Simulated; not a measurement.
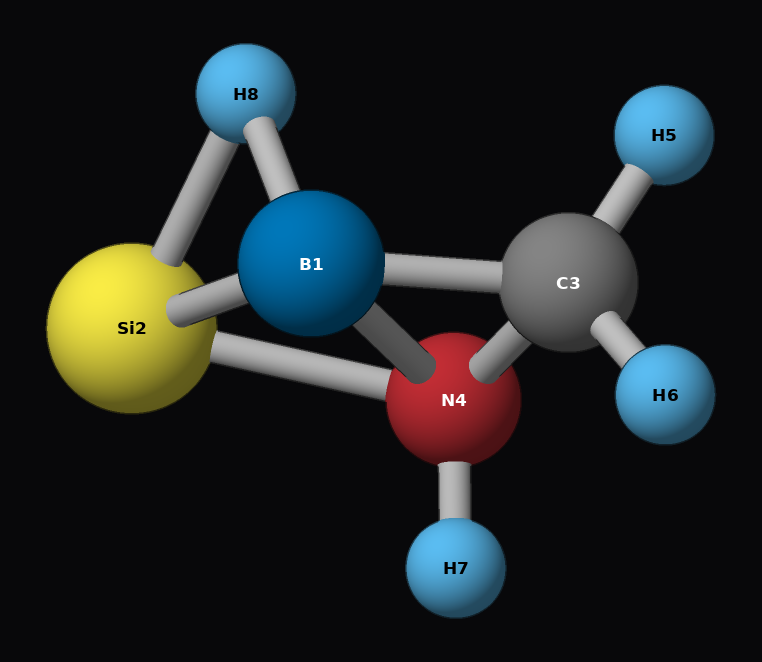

The questions are on Mulliken charges. The geometry was computed by an optimisation with PBE0-D4/def2-TZVP. No frequency run is at hand to confirm it as a minimum. Method: RKS PBE0-D4/def2-TZVP.

Q: Which atom carries the highest charge (most positive or least negative)?

A: H7 (0.23 e).

Q: And the lowest?

A: N4 (−0.27 e).

Give the Mulliken charges atom by atom.

| atom | value (e) |
| --- | --- |
| B1 | −0.12 |
| Si2 | −0.01 |
| C3 | −0.19 |
| N4 | −0.27 |
| H5 | 0.14 |
| H6 | 0.14 |
| H7 | 0.23 |
| H8 | 0.09 |

Mulliken values depend strongly on the basis set and can even reverse the polarity of a bond.

Timing: the PBE0-D4/def2-TZVP run behind this (8 atoms in its input) needed 29 s on 2 threads of Arm Neoverse V1. The host was shared with other jobs. The program was a development build.
